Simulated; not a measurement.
# C₁₀H₂₂FeO₄ (Fe(mmp)2): what the fields show

Input file:

```
crystal:
  periodic: [false, false, false]
  atoms:
    - {symbol: Fe, position_ang: [-0.025577, 0.044067, 0.036404]}
    - {symbol: O, position_ang: [0.695379, -0.804346, 1.436151]}
    - {symbol: C, position_ang: [2.030048, -0.473173, 1.749872]}
    - {symbol: C, position_ang: [2.962181, -1.455831, 1.034727]}
    - {symbol: C, position_ang: [2.219681, -0.532902, 3.264603]}
    - {symbol: C, position_ang: [2.271256, 0.958378, 1.250940]}
    - {symbol: O, position_ang: [1.677389, 1.021158, -0.053165]}
    - {symbol: C, position_ang: [1.712008, 2.300781, -0.669666]}
    - {symbol: H, position_ang: [2.671021, -2.483574, 1.299127]}
    - {symbol: H, position_ang: [2.858109, -1.340293, -0.055107]}
    - {symbol: H, position_ang: [4.017839, -1.301446, 1.313130]}
    - {symbol: H, position_ang: [2.054303, -1.564143, 3.612108]}
    - {symbol: H, position_ang: [1.479765, 0.115620, 3.759146]}
    - {symbol: H, position_ang: [3.232133, -0.219610, 3.568987]}
    - {symbol: H, position_ang: [3.343450, 1.220939, 1.174438]}
    - {symbol: H, position_ang: [1.762874, 1.687339, 1.912388]}
    - {symbol: H, position_ang: [1.151530, 2.201515, -1.607100]}
    - {symbol: H, position_ang: [2.759138, 2.594597, -0.856983]}
    - {symbol: H, position_ang: [1.222370, 3.055824, -0.027931]}
    - {symbol: O, position_ang: [-0.682987, 0.782999, -1.453786]}
    - {symbol: C, position_ang: [-1.911688, 0.269257, -1.918328]}
    - {symbol: C, position_ang: [-1.628285, -0.842311, -2.933226]}
    - {symbol: C, position_ang: [-2.723053, 1.400156, -2.548165]}
    - {symbol: C, position_ang: [-2.658423, -0.291333, -0.699894]}
    - {symbol: O, position_ang: [-1.679482, -1.017549, 0.056145]}
    - {symbol: C, position_ang: [-2.145387, -1.554119, 1.286483]}
    - {symbol: H, position_ang: [-0.969024, -0.448764, -3.721536]}
    - {symbol: H, position_ang: [-1.107796, -1.675283, -2.436066]}
    - {symbol: H, position_ang: [-2.552669, -1.222866, -3.398466]}
    - {symbol: H, position_ang: [-2.185061, 1.789424, -3.426003]}
    - {symbol: H, position_ang: [-2.837692, 2.223930, -1.826442]}
    - {symbol: H, position_ang: [-3.722337, 1.064177, -2.871290]}
    - {symbol: H, position_ang: [-3.487470, -0.972807, -0.969457]}
    - {symbol: H, position_ang: [-3.052844, 0.535131, -0.076404]}
    - {symbol: H, position_ang: [-1.269671, -1.997970, 1.775248]}
    - {symbol: H, position_ang: [-2.923074, -2.312153, 1.090309]}
    - {symbol: H, position_ang: [-2.557931, -0.754811, 1.928801]}
basis:
  gaussian: {orbitals: def2-TZVP, fitting: {mean_field: def2-universal-jkfit}, initial_orbitals: start.molden}
hamiltonian: {xc: pbe0, dispersion: d4}
scf: {omitted_lower_state_checks: [starts]}
output: {orbitals: {seedname: orbitals}}
```

Launched as:

```sh
dft run in.yaml --threads 2 --pin off --events-out ev --progress --plain --max-ram 32768MiB --backend cuda --devices 0, --max-vram 18GiB
```

Geometry: r2SCAN-D4/def2-SVP.

Method: RKS PBE0-D4/def2-TZVP.

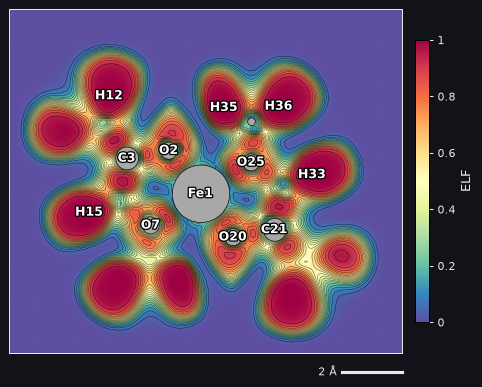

Figure 1. ELF on the plane of atoms O7, Fe1 and O20. Grey discs cover the atomic cores.

> Read the bonding off the picture.

The section cuts through Fe, O, C and H sites.
C–O (1.41 Å): the ELF peaks at about 0.85 between the atoms, as expected for a polar covalent bond.
Fe–O (1.79 Å): the ELF peaks at about 0.85 in the valence shell of O, 0.5 Å from its nucleus, and is about 0.20 at the midpoint.
Fe–O (1.97 Å): the ELF peaks at about 0.90 in the valence shell of O, 0.6 Å from its nucleus, and is about 0.10 at the midpoint.

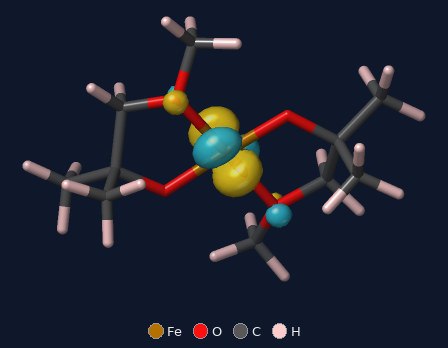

Figure 2. The HOMO−1 at ±0.2 Å⁻³ᐟ² (yellow and cyan are the two phases), seen at a tilt.

> Where does this orbital lie, and at what energy?

Its weight (Hirshfeld) is mainly on Fe1 (about 90 %). Its energy is −5.23 eV.

The PBE0-D4/def2-TZVP single point behind this (37 atoms in its input) took 9.5 s on one NVIDIA H100 GPU, with 2 threads of AMD EPYC 7R13. The host and GPU were shared with other jobs. The program was a development build.
